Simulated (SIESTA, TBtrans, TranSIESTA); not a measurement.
# Green-function transport: 3 atomic layers of Si(001) between CoSi2(001) leads (relaxed at zero bias, lead layers held), part 3 of 4

A study of how the conductance of 3 atomic layers of Si(001) between CoSi2(001) leads (relaxed at zero bias, lead layers held) changes with the level of theory. The current runs along the third cell vector; the first and last atoms are layers of the leads.

SIESTA 5.4.2, TranSIESTA 5.4.2 and TBtrans 5.4.2; PBE, numerical atomic orbitals (DZP), PseudoDojo norm-conserving files converted to PSML; other levels are named step by step (the session's first sound run).

So far, conductance (G₀): step 5 (transmission at zero bias) 0.469. Also open channels of the lead: step 5 1.54.

**7. T(E) at 0 V, case periodic cell**

This step: PBE, numerical atomic orbitals (DZP), PseudoDojo norm-conserving files converted to PSML; Hamiltonian of the periodic cell between leads' self-energies (TBtrans 5.4.2).

The input, TBT.fdf:

```
TS.Voltage 0 eV
TBT.HS DEV.TSHS
%block TBT.k
  14 0 0 0.0
  0 14 0 0.0
  0 0 1 0.0
%endblock TBT.k
%block TBT.Contour.line
  from -0.62 eV to 0.62 eV
  delta 0.04 eV
  method mid-rule
%endblock TBT.Contour.line
TBT.T.Bulk true
TBT.DOS.Gf true
TBT.T.Eig 0
TBT.Elecs.Eta 0.0001 eV
%include DEV.fdf
```

Run with:

```
OMP_NUM_THREADS=1 mpirun -n 4 tbtrans TBT.fdf > periodic.tbt0.out
```

What it wrote:

```text
[set-up: chosen lines alone; mixer, timer, moment and ruler lines and repeats of a warning are left out throughout]
                           *  WELCOME TO TBtrans  *
reinit: Reading from file TBT.fdf
reinit: System Label: DEV
tbt: Number of transport k-points = 100
tbt: Electronic temperature (reference)             =  300.0000 K
tbt: No applied bias
tbt:           >> Electrodes <<
tbt: >> Left
tbt:   Chemical shift                               =    0.000000 eV
tbt:   Electronic temperature                       =  300.000000 K
[...]
tbt:   Electronic temperature                       =  300.000000 K
tbt:   Electrode self-energy imaginary Eta          =  0.1000E-03 eV
ts:              >> TBtrans contour <<
 Left principal cell is perfect!
 Right principal cell is perfect!
Region (17): [A]-device
  [ 13 -- 29 ]
  [ 1 -- 12 ]
  [ 13 -- 19 ]
  [ 30 -- 41 ]
  [ 21 -- 29 ]
Region (3): [TRI] device region
tbt: [memory] sum of electrode and sparse: 25.971 MB
tbt: Estimated file size of DEV.TBT.nc: 7.200 MB
[...]
Currents (ensure entire Fermi function window):
Left -> Right, V [V] / I [A]:  0.00000     V /  0.00000     A
Left -> Right, V [V] / P [W]:  0.00000     V /  0.00000     W
```

The job ended after 6.6 min (4 MPI ranks of Arm Neoverse V1, shared host; peak memory 0.29 GiB).

One spin. The transmission by energy, zero at the Fermi level:

```csv
energy (eV),transmission
-0.600,0.445
-0.480,0.505
-0.400,0.520
-0.320,0.505
-0.200,0.463
-0.080,0.449
0.000,0.477
0.080,0.417
0.200,0.369
0.320,0.351
0.480,0.353
0.600,0.284
```

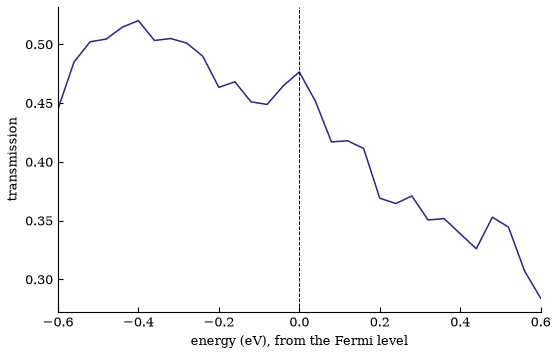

Transmission, plotted against energy.

The conductance is 0.460 G0, 2.0 % under that of the case PBE, DZP. Per area that is a resistance of 0.00409 Ω µm², or 2.87 fΩ m² once the contact resistance of the lead's 1.539 channels (thermal mean) is taken off.

**8. Self-consistent junction, 0 V, case basis SZP, periodic cell**

This step: PBE, numerical atomic orbitals (SZP), PseudoDojo norm-conserving files converted to PSML; periodic run of the junction (SIESTA 5.4.2).

Changed here: basis SZP, periodic cell. A smaller basis is cheaper as a rule and a larger one more complete; the conductance shows what that is worth. The electrode was run again at this level first.

The input, DEV.fdf:

```
SystemLabel DEV
NumberOfAtoms 41
NumberOfSpecies 2
%block ChemicalSpeciesLabel
  1 27 Co
  2 14 Si
%endblock ChemicalSpeciesLabel
LatticeConstant 1.0 Ang
%block LatticeVectors
  3.818377 0.000000 0.000000
  0.000000 3.818377 0.000000
  0.000000 0.000000 38.066500
%endblock LatticeVectors
AtomicCoordinatesFormat Ang
%block AtomicCoordinatesAndAtomicSpecies
  0.000000 0.000000 0.675000 1
  1.909188 0.000000 2.025000 2
  0.000000 1.909188 2.025000 2
  1.909188 1.909188 3.375000 1
  1.909188 0.000000 4.725000 2
  0.000000 1.909188 4.725000 2
  0.000000 0.000000 6.075000 1
  1.909188 0.000000 7.425000 2
  0.000000 1.909188 7.425000 2
  1.909188 1.909188 8.775000 1
  1.909188 0.000000 10.125000 2
  0.000000 1.909188 10.125000 2
  0.000000 0.000000 11.459499 1
  1.909189 -0.000000 12.729593 2
  -0.000000 1.909189 12.757757 2
  1.909188 1.909189 14.145720 1
  1.909188 -0.000000 15.299402 2
  -0.000000 1.909188 15.454246 2
  -0.000000 -0.000000 16.975763 2
  1.909188 -0.000000 18.359115 2
  1.909188 1.909188 19.743774 2
  1.909188 -0.000000 21.424940 2
  -0.000000 1.909188 21.267807 2
  -0.000000 -0.000000 22.575563 1
  1.909188 -0.000000 24.003256 2
  -0.000000 1.909188 23.972328 2
  1.909189 1.909188 25.274215 1
  1.909188 -0.000000 26.638332 2
  -0.000000 1.909188 26.622827 2
  0.000000 0.000000 27.941500 1
  1.909188 0.000000 29.291500 2
  0.000000 1.909188 29.291500 2
  1.909188 1.909188 30.641500 1
  1.909188 0.000000 31.991500 2
  0.000000 1.909188 31.991500 2
  0.000000 0.000000 33.341500 1
  1.909188 0.000000 34.691500 2
  0.000000 1.909188 34.691500 2
  1.909188 1.909188 36.041500 1
  1.909188 0.000000 37.391500 2
  0.000000 1.909188 37.391500 2
%endblock AtomicCoordinatesAndAtomicSpecies
XC.Functional GGA
XC.Authors PBE
PAO.BasisSize SZP
PAO.EnergyShift 0.01 Ry
PAO.SplitNorm 0.15
Mesh.Cutoff 300 Ry
ElectronicTemperature 300 K
Spin non-polarized
MaxSCFIterations 200
SCF.MustConverge true
SCF.DM.Tolerance 0.0001
SCF.H.Tolerance 0.001 eV
SCF.Mixer.Method Pulay
SCF.Mixer.Weight 0.05
SCF.Mixer.History 10
WriteMullikenPop 1
%block kgrid.MonkhorstPack
  8 0 0 0.0
  0 8 0 0.0
  0 0 2 0.0
%endblock kgrid.MonkhorstPack
%block TS.Elecs
  Left
  Right
%endblock TS.Elecs
%block TS.Elec.Left
  HS ELEC.TSHS
  DM-init bulk
  chemical-potential Left
  semi-inf-direction -A3
  electrode-position 1
  bulk true
  Eta 0.0001 eV
  Out-of-core true
  tbt.Out-of-core false
%endblock TS.Elec.Left
%block TS.Elec.Right
  HS ELEC.TSHS
  DM-init bulk
  chemical-potential Right
  semi-inf-direction +A3
  electrode-position end -1
  bulk true
  Eta 0.0001 eV
  Out-of-core true
  tbt.Out-of-core false
%endblock TS.Elec.Right
%block TS.ChemPots
  Left
  Right
%endblock TS.ChemPots
%block TS.ChemPot.Left
  mu V/2
  contour.eq
    begin
      C-Left
      T-Left
    end
%endblock TS.ChemPot.Left
%block TS.Contour.C-Left
  part circle
  from -120.0 eV + V/2 to -10 kT + V/2
  points 40
  method g-legendre
%endblock TS.Contour.C-Left
%block TS.Contour.T-Left
  part tail
  from prev to inf
  points 10
  method g-fermi
%endblock TS.Contour.T-Left
%block TS.ChemPot.Right
  mu -V/2
  contour.eq
    begin
      C-Right
      T-Right
    end
%endblock TS.ChemPot.Right
%block TS.Contour.C-Right
  part circle
  from -120.0 eV - V/2 to -10 kT - V/2
  points 40
  method g-legendre
%endblock TS.Contour.C-Right
%block TS.Contour.T-Right
  part tail
  from prev to inf
  points 10
  method g-fermi
%endblock TS.Contour.T-Right
TS.Elecs.Neglect.Principal true
TS.Contours.Eq.Pole 2.5 eV
%block TS.Contours.nEq
  neq
%endblock TS.Contours.nEq
%block TS.Contour.nEq.neq
  part line
  from -|V|/2 - 5 kT to |V|/2 + 5 kT
  delta 0.02 eV
  method mid-rule
%endblock TS.Contour.nEq.neq
Diag.ParallelOverK true
SaveElectrostaticPotential true
DM.UseSaveDM true
SolutionMethod diagon
TS.HS.Save true
```

Run with:

```
OMP_NUM_THREADS=1 mpirun -n 4 siesta DEV.fdf > szp.scf0.out
```

What it wrote:

```text
[...]
initatomlists: Number of atoms, orbitals, and projectors:     41   417   738
siesta: k-grid: Number of k-points = 77
Attempting to read DM from file... Failed...
InitMesh: MESH = 40 x 40 x 400 = 640000
[...]
iscf     Eharris(eV)        E_KS(eV)     FreeEng(eV)     dDmax    Ef(eV) dHmax(eV)
[...]
scf:   23   -53298.256287   -53298.256281   -53298.283982  0.000124 -4.572775  0.002791
   scf:   24   -53298.256285   -53298.256283   -53298.283985  0.000073 -4.572953  0.001619
   scf:   25   -53298.256285   -53298.256284   -53298.283985  0.000031 -4.572997  0.001116
   scf:   26   -53298.256288   -53298.256286   -53298.283986  0.000040 -4.573019  0.000557
[...]
SCF Convergence by DM+H criterion
max |DM_out - DM_in|         :     0.0000400582
max |H_out - H_in|      (eV) :     0.0005571325
SCF cycle converged after 26 iterations
siesta:         Total =  -53298.256286
siesta:         Fermi =      -4.573019
Job completed
```

The job ended after 3.5 min (4 MPI ranks; peak memory 1.4 GiB).

Counted from each run's Fermi level, the end layer's on-site energies lie 0.035 eV from those of the bulk electrode, a small step on average. The largest force on an atom between the electrode layers is 0.46 eV/Å.

**9. Transmission at zero bias, case basis SZP, periodic cell**

This step: PBE, numerical atomic orbitals (SZP), PseudoDojo norm-conserving files converted to PSML; Hamiltonian of the periodic cell between leads' self-energies (TBtrans 5.4.2).

TBT.fdf is that of step 7.

Run with:

```
OMP_NUM_THREADS=1 mpirun -n 4 tbtrans TBT.fdf > szp.tbt0.out
```

What it wrote:

```text
[set-up: chosen lines alone; mixer, timer, moment and ruler lines and repeats of a warning are left out throughout]
                           *  WELCOME TO TBtrans  *
reinit: Reading from file TBT.fdf
reinit: System Label: DEV
tbt: Number of transport k-points = 100
tbt: Electronic temperature (reference)             =  300.0000 K
tbt: No applied bias
tbt:           >> Electrodes <<
tbt: >> Left
tbt:   Chemical shift                               =    0.000000 eV
tbt:   Electronic temperature                       =  300.000000 K
[...]
tbt:   Electronic temperature                       =  300.000000 K
tbt:   Electrode self-energy imaginary Eta          =  0.1000E-03 eV
ts:              >> TBtrans contour <<
 Left principal cell is perfect!
 Right principal cell is perfect!
Region (17): [A]-device
  [ 13 -- 29 ]
  [ 1 -- 12 ]
  [ 13 -- 19 ]
  [ 30 -- 41 ]
  [ 21 -- 29 ]
Region (3): [TRI] device region
tbt: [memory] sum of electrode and sparse: 17.011 MB
tbt: Estimated file size of DEV.TBT.nc: 4.976 MB
[...]
Currents (ensure entire Fermi function window):
Left -> Right, V [V] / I [A]:  0.00000     V /  0.00000     A
Left -> Right, V [V] / P [W]:  0.00000     V /  0.00000     W
```

Elapsed: 2.3 min, on 4 MPI ranks; peak memory 0.25 GiB.

One spin. Table of transmission by energy, zero at the Fermi level:

```csv
energy (eV),transmission
-0.600,0.425
-0.520,0.475
-0.440,0.497
-0.400,0.501
-0.320,0.507
-0.240,0.492
-0.160,0.457
-0.120,0.443
-0.040,0.450
0.000,0.474
0.040,0.441
0.120,0.398
0.160,0.398
0.240,0.343
0.320,0.336
0.400,0.328
0.440,0.304
0.520,0.331
0.600,0.289
```

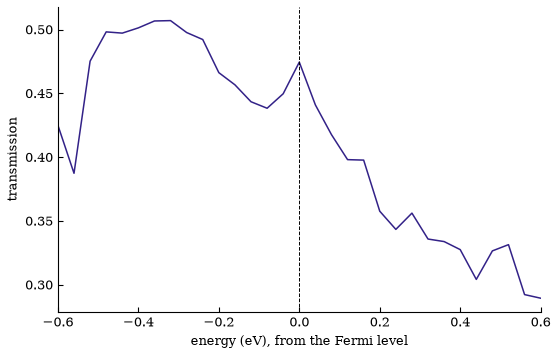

Transmission against energy.

The conductance is 0.452 G0, 3.7 % under that of the case PBE, DZP. Per area that is a resistance of 0.00416 Ω µm², or 2.92 fΩ m² once the contact resistance of the lead's 1.511 channels (thermal mean) is taken off.

**10. Self-consistent junction, 0 V, case functional LDA, periodic cell**

This step: LDA, numerical atomic orbitals (DZP), PseudoDojo norm-conserving files converted to PSML; periodic run of the junction (SIESTA 5.4.2).

Changed here: functional LDA, periodic cell. The functional moves the levels of the channel against the Fermi level. The electrode was run again at this level first.

Edit DEV.fdf of step 8 so:

```diff
@@ -57,5 +57,5 @@
 %endblock AtomicCoordinatesAndAtomicSpecies
-XC.Functional GGA
-XC.Authors PBE
-PAO.BasisSize SZP
+XC.Functional LDA
+XC.Authors PW92
+PAO.BasisSize DZP
 PAO.EnergyShift 0.01 Ry
```

Run with:

```
OMP_NUM_THREADS=1 mpirun -n 4 siesta DEV.fdf > lda.scf0.out
```

What it wrote:

```text
[...]
initatomlists: Number of atoms, orbitals, and projectors:     41   605   738
siesta: k-grid: Number of k-points = 77
Attempting to read DM from file... Failed...
InitMesh: MESH = 40 x 40 x 400 = 640000
[...]
iscf     Eharris(eV)        E_KS(eV)     FreeEng(eV)     dDmax    Ef(eV) dHmax(eV)
[...]
scf:   24   -53272.120596   -53272.120593   -53272.147897  0.000103 -4.855438  0.002505
   scf:   25   -53272.120598   -53272.120596   -53272.147900  0.000088 -4.855403  0.001866
   scf:   26   -53272.120600   -53272.120598   -53272.147902  0.000090 -4.855393  0.001097
   scf:   27   -53272.120598   -53272.120598   -53272.147903  0.000027 -4.855387  0.000928
[...]
SCF Convergence by DM+H criterion
max |DM_out - DM_in|         :     0.0000268328
max |H_out - H_in|      (eV) :     0.0009275374
SCF cycle converged after 27 iterations
siesta:         Total =  -53272.120598
siesta:         Fermi =      -4.855387
Job completed
```

The job ended after 8.7 min (4 MPI ranks; peak memory 1.6 GiB).

Counted from each run's Fermi level, the end layer's on-site energies lie 0.037 eV from those of the bulk electrode, a small step on average. The largest force on an atom between the electrode layers is 0.37 eV/Å.

**11. T(E) at 0 V, case functional LDA, periodic cell**

This step: LDA, numerical atomic orbitals (DZP), PseudoDojo norm-conserving files converted to PSML; Hamiltonian of the periodic cell between leads' self-energies (TBtrans 5.4.2).

TBT.fdf is that of step 9.

Run with:

```
OMP_NUM_THREADS=1 mpirun -n 4 tbtrans TBT.fdf > lda.tbt0.out
```

What it wrote:

```text
[set-up: chosen lines alone; mixer, timer, moment and ruler lines and repeats of a warning are left out throughout]
                           *  WELCOME TO TBtrans  *
reinit: Reading from file TBT.fdf
reinit: System Label: DEV
tbt: Number of transport k-points = 100
tbt: Electronic temperature (reference)             =  300.0000 K
tbt: No applied bias
tbt:           >> Electrodes <<
tbt: >> Left
tbt:   Chemical shift                               =    0.000000 eV
tbt:   Electronic temperature                       =  300.000000 K
[...]
tbt:   Electronic temperature                       =  300.000000 K
tbt:   Electrode self-energy imaginary Eta          =  0.1000E-03 eV
ts:              >> TBtrans contour <<
 Left principal cell is perfect!
 Right principal cell is perfect!
Region (17): [A]-device
  [ 13 -- 29 ]
  [ 1 -- 12 ]
  [ 13 -- 19 ]
  [ 30 -- 41 ]
  [ 22 -- 29 ]
Region (3): [TRI] device region
tbt: [memory] sum of electrode and sparse: 25.953 MB
tbt: Estimated file size of DEV.TBT.nc: 7.200 MB
[...]
Currents (ensure entire Fermi function window):
Left -> Right, V [V] / I [A]:  0.00000     V /  0.00000     A
Left -> Right, V [V] / P [W]:  0.00000     V /  0.00000     W
```

Elapsed: 6.6 min, on 4 MPI ranks; peak memory 0.3 GiB.

One spin. Table of transmission by energy, zero at the Fermi level:

```csv
energy (eV),transmission
-0.600,0.453
-0.520,0.510
-0.440,0.528
-0.400,0.518
-0.320,0.507
-0.240,0.488
-0.120,0.459
-0.040,0.473
0.000,0.484
0.040,0.455
0.120,0.426
0.240,0.380
0.320,0.362
0.400,0.340
0.480,0.371
0.520,0.335
0.600,0.275
```

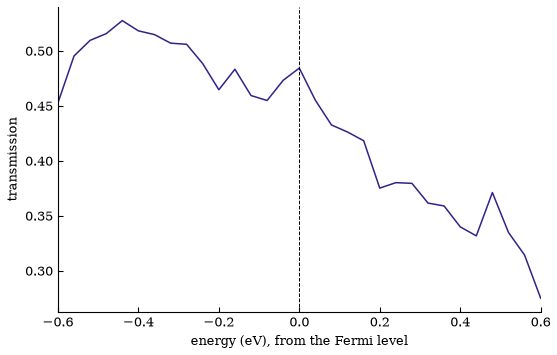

Transmission, plotted against energy.

The conductance is 0.467 G0, within 0.5 % of that of the case PBE, DZP. Per area that is a resistance of 0.00403 Ω µm², or 2.81 fΩ m² once the contact resistance of the lead's 1.551 channels (thermal mean) is taken off.

**12. Self-consistent junction, 0 V (run 2)**

This step: PBE, numerical atomic orbitals (DZP), PseudoDojo norm-conserving files converted to PSML; periodic run of the junction (SIESTA 5.4.2).

 The transverse mesh named in this case acts in the transmission step alone.

Edit DEV.fdf of step 10 so:

```diff
@@ -57,4 +57,4 @@
 %endblock AtomicCoordinatesAndAtomicSpecies
-XC.Functional LDA
-XC.Authors PW92
+XC.Functional GGA
+XC.Authors PBE
 PAO.BasisSize DZP
```

Run with:

```
OMP_NUM_THREADS=1 mpirun -n 4 siesta DEV.fdf > dense.scf0.out
```

What it wrote:

```text
[...]
initatomlists: Number of atoms, orbitals, and projectors:     41   605   738
siesta: k-grid: Number of k-points = 77
Attempting to read DM from file... Failed...
InitMesh: MESH = 40 x 40 x 400 = 640000
[...]
iscf     Eharris(eV)        E_KS(eV)     FreeEng(eV)     dDmax    Ef(eV) dHmax(eV)
[...]
scf:   24   -53309.101334   -53309.101327   -53309.128490  0.000083 -4.610114  0.003305
   scf:   25   -53309.101333   -53309.101330   -53309.128493  0.000055 -4.610020  0.002952
   scf:   26   -53309.101333   -53309.101332   -53309.128494  0.000047 -4.610015  0.001639
   scf:   27   -53309.101333   -53309.101332   -53309.128494  0.000021 -4.609989  0.000973
[...]
SCF Convergence by DM+H criterion
max |DM_out - DM_in|         :     0.0000205638
max |H_out - H_in|      (eV) :     0.0009733924
SCF cycle converged after 27 iterations
siesta:         Total =  -53309.101332
siesta:         Fermi =      -4.609989
Job completed
```

The job ended after 8.2 min (4 MPI ranks; peak memory 1.6 GiB).

Counted from each run's Fermi level, the end layer's on-site energies lie 0.037 eV from those of the bulk electrode, a small step on average.

(Continued in part 4 of 4.)

[Logs are printed without paths, hosts, clocks, repeated set-up lines and the standing remarks that a program may print on its own settings, such as how far it seeks lower states.]

[Hosts, paths, dates, database ids (printed as entryN), source tags and the programs' standing remarks are cut or masked in the printed files.]

[The hand estimate by Mott's formula is printed only where it lies within 25 % of the full integral.]
